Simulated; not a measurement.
Si$_{7}$P

```
CELL_PARAMETERS angstrom
3.79373 0.00000 0.00000
-1.89687 3.28547 0.00000
0.00000 0.00000 25.75409
ATOMIC_POSITIONS crystal
Si 0.00000 0.00000 0.32379
Si 0.00000 0.00000 0.41503
Si 0.66667 0.33333 0.29233
Si 0.33333 0.66667 0.16906
Si 0.66667 0.33333 0.20064
Si 0.00000 0.00000 0.67621
Si 0.00000 0.00000 0.58497
Si 0.33333 0.66667 0.70767
Si 0.66667 0.33333 0.83094
Si 0.33333 0.66667 0.79936
Si 0.00000 0.00000 0.04581
Si 0.00000 0.00000 0.95419
Si 0.33333 0.66667 0.07742
Si 0.66667 0.33333 0.92258
P 0.33333 0.66667 0.45075
P 0.66667 0.33333 0.54925
```

Space group P-3m1; a generated structure, not necessarily the stable one; changed on purpose from its base cell (volume × 0.94, shape and atoms relaxed).

Computed with DFT PBE, scalar-relativistic, plane waves, PAW.

In a PAW calculation such maps are meaningful between the atoms, not at the nuclei.

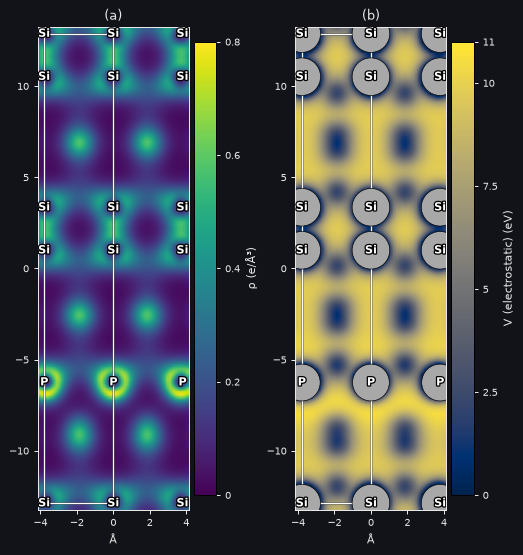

Figure 1. (a) valence charge density (pseudo); (b) electrostatic potential energy of an electron on the (100) plane of the conventional cell. Grey discs cover the atomic cores in the potential map.

### Interpret the plot.

The plane passes through Si and P nuclei. Si–Si (2.36 Å): the density is about 0.56 e/Å³ at the midpoint. Between the atoms the lowest density in this plane is 0.02 e/Å³. Outside the cores the potential energy rises away from the atoms and is highest about 1.8 Å from the nearest atoms; its zero is arbitrary.

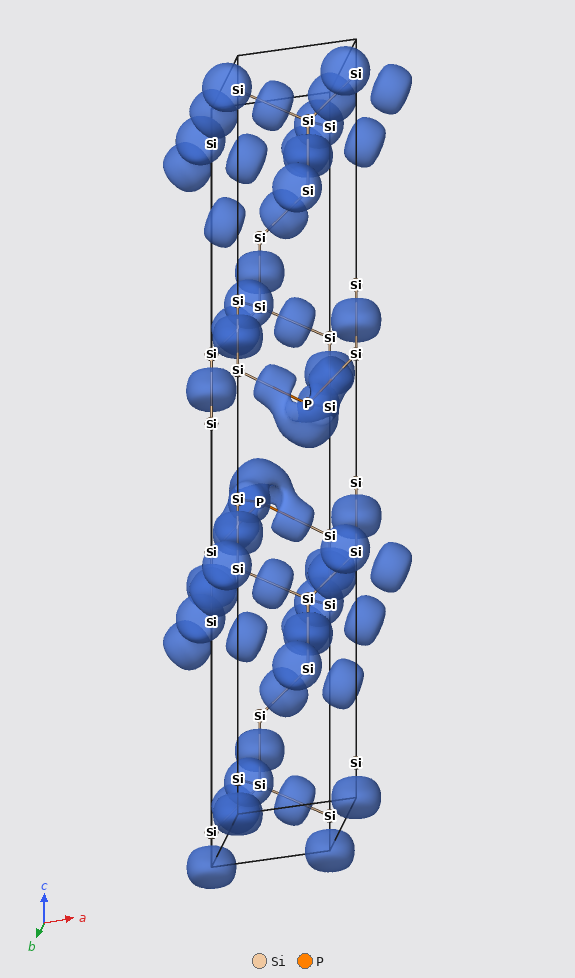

Figure 2. Isosurface of the ELF at 0.75 (blue), seen at an oblique angle. Only the valence region is drawn (cores and ρ < 0.01 e/Å³ removed). Sticks mark near contacts.

### Where are the electrons localised?

At this value the surface marks out 25 regions between bonded Si–Si atoms (shared pairs) and two regions on P in which the atom's valence shell and bonds are merged, counted in one cell of 16 atoms. Any copies at cell faces, edges or corners count once. Along the contacts the grid gives the following. Si–Si (2.34 Å): the ELF peaks at about 0.95 between the atoms: localised, covalent bonding. Si–P (2.38 Å): the ELF peaks at about 0.90 between the atoms; a shared electron pair.

Run time: the PBE fixed-volume relaxation behind this (16 atoms in its input) took 2.8 min of wall time on one thread of Intel Xeon Platinum 8488C (Sapphire Rapids), with a peak memory of 0.7 GiB. Launch command: `dft run input.yaml --threads 1 --pin off --max-ram 2560MiB --backend cpu --events-out ev --progress --plain --runs-dir out`. The host was shared, so the time is rough. The program was a development build.
